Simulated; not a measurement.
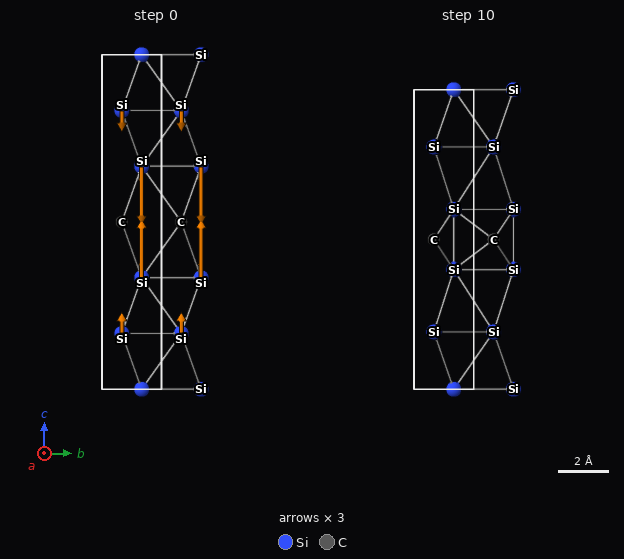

The structure of solid Si$_{5}$C (a generated structure, set up in P-6m2) (coarse preliminary run) before (left) and after (right) a relaxation, at one scale. The orange arrows give the displacements (the part carried along by the change of the cell is left out), 3 times their true length.

The picture is a ball-and-stick view of the cell of the calculation, repeated 1 × 2 × 1 with one cell outlined, seen along the a axis.

Computed with DFT PBE, scalar-relativistic, plane waves, PAW.

Input file:
```yaml
crystal:
  lattice:
    - [2.76085735, 0.0, 0.0]
    - [-1.38042867, 2.3909726, 0.0]
    - [0.0, 0.0, 13.45136631]
  atoms:
    - { symbol: Si, position: [0.33333333, 0.66666667, 0.66666667] }
    - { symbol: Si, position: [0.33333333, 0.66666667, 0.0] }
    - { symbol: Si, position: [0.33333333, 0.66666667, 0.33333333] }
    - { symbol: Si, position: [0.66666667, 0.33333333, 0.83333333] }
    - { symbol: Si, position: [0.66666667, 0.33333333, 0.16666667] }
    - { symbol: C, position: [0.66666667, 0.33333333, 0.5] }
basis:
  ecutwfc: 420
kpoints:
  mp_grid: { grid: [6, 6, 2] }
hamiltonian:
  xc: pbe
scf:
  occupations: { method: gaussian, width: 0.1 }
  lower_state_search: "off"
output:
  forces: true
  stress: true
  eigenvalues: true
relax:
  adjacent_minimum: "off"
  f_tol: 0.04
  max_steps: 70
  cell: { stress_tol: 0.4 }
```

Launched with:
```bash
dft run input.yaml --threads 1 --pin off --max-ram 2560MiB --backend cpu --events-out ev --progress --plain --runs-dir out
```

Summarise the run.

After 8 accepted moves (10 points after the start) the energy has fallen by 3.652 eV per cell of the calculation. The largest force component goes from 1.4 to 0.017 eV/Å. The pressure goes from −8.80 to −0.09 GPa. The line search rejected the trial step at point 5 of the run, counted from 0. The SCF was repeated once at an unchanged geometry on a basis and grid sized afresh for the cell, which shifted the energy by 1.5 meV per cell of the calculation at most. The largest moves relative to the cell, 0.80 Å, are those of Si1 and Si3. Si1 goes along −c. C stays in place. Cell: a = b 2.761 → 2.772 Å (+0.4 %), c 13.451 → 12.046 Å (−10.4 %). Volume −9.7 %. Some distances before and after: Si1–Si3 4.484 → 2.423 Å, Si1–C6 2.751 → 2.007 Å, Si1–Si4 2.751 → 2.974 Å, Si2–Si4 2.751 → 2.806 Å. The space group stays P-6m2 (No. 187).

Limits of the set-up: the k-point mesh may be coarse for a cell with partly filled bands.

Run time: the PBE cell relaxation behind this (6 atoms in its input) took 59 s on one thread of Intel Xeon at 2.5 GHz (Skylake/Cascade Lake), with a peak memory of 0.35 GiB. The host was shared with other jobs. The program was a development build.
